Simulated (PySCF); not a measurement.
# C₄H₈AlF₃O (Al(THF)F3): what the fields show

Input file:

```
{"job": {"kind": "nmr", "xc": "PBE0", "basis": {"default": "pcSseg-1", "Al": "pcSseg-2"}}, "charge": 0, "multiplicity": 1}
Al     0.189536     0.353910    -2.184385
O      0.435115     0.776126    -0.339617
C      1.257632    -0.152242     0.405887
C      0.278568    -1.005647     1.221049
C     -1.098704    -0.367182     0.969329
C     -0.758689     1.011978     0.440092
H      1.932244     0.445371     1.036209
H      1.855835    -0.712516    -0.323725
H      0.292244    -2.050627     0.886452
H      0.549445    -0.985319     2.286110
H     -1.639495    -0.929528     0.195622
H     -1.725799    -0.323723     1.870254
H     -1.494289     1.460715    -0.238844
H     -0.498258     1.727881     1.236207
F      1.699438     0.613433    -2.830841
F     -1.062627     1.392497    -2.558633
F     -0.240745    -1.255718    -2.010936
```

Run with:

```sh
OMP_NUM_THREADS=1 python probes_run.py task.json out
```

Geometry: PBE0-D3(BJ)/def2-SVP.

These are results of PySCF 2.14.0, PBE0/pcSseg-1 Al:pcSseg-2, SCF density, gas phase, non-relativistic, not measurements.

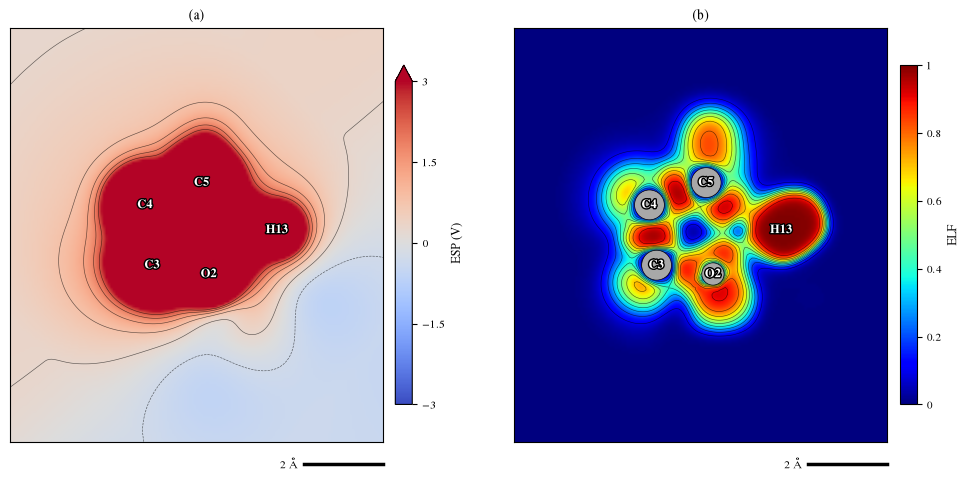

Figure 1. (a) electrostatic potential; (b) ELF on the plane of atoms C3, C4 and C5. Grey discs cover the atomic cores in the ELF map.

> Interpret the plot.

- The plane passes through O, C and H nuclei.
- C–O (1.45 Å): the ELF peaks at about 0.90 between the atoms; a polar covalent bond.
- C–C (1.53 Å): the ELF peaks at about 0.95 between the atoms, as expected for a covalent bond.
- The ELF also peaks beside O2, away from the bonds: lone-pair regions.
- In this plane, outside the dense part of the molecule, the potential is most negative (−0.6 V) near F16, which lies off the plane.

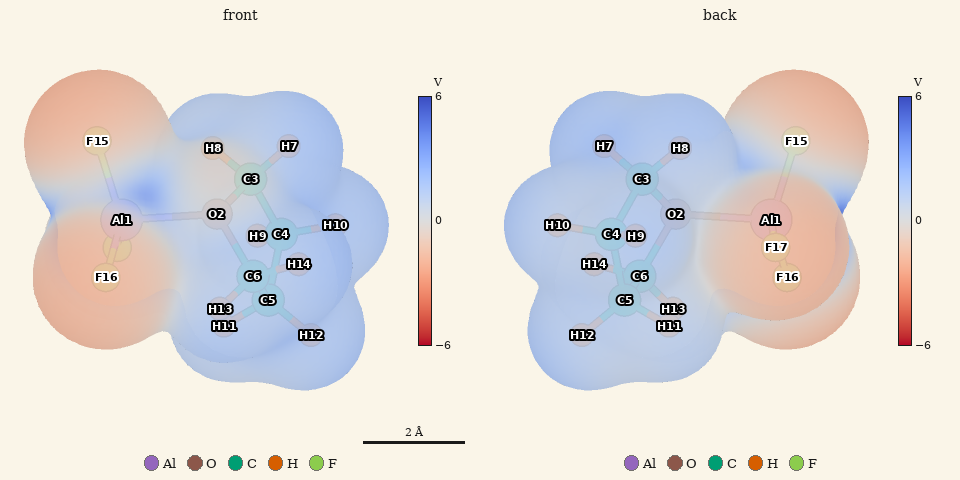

Figure 2. The molecular electrostatic potential painted on the density surface at 0.004 e/bohr³, seen from the front and from behind; red is negative and blue positive.

> Where is the surface potential most negative and most positive?

The most negative region (about −1.9 V, or −44 kcal/mol for a unit charge) lies over F15, the most positive (about +4.7 V, or +108 kcal/mol for a unit charge) over Al1.

> How polar is the molecule by this calculation?

Its dipole moment is 6.33 D.

Cost: the PBE0/pcSseg-1 Al:pcSseg-2 NMR shielding run behind this (17 atoms in its input) needed 80 s of wall time on one thread of Intel Xeon at 2.7 GHz, with a peak memory of 1.2 GiB. The host was shared with other jobs.
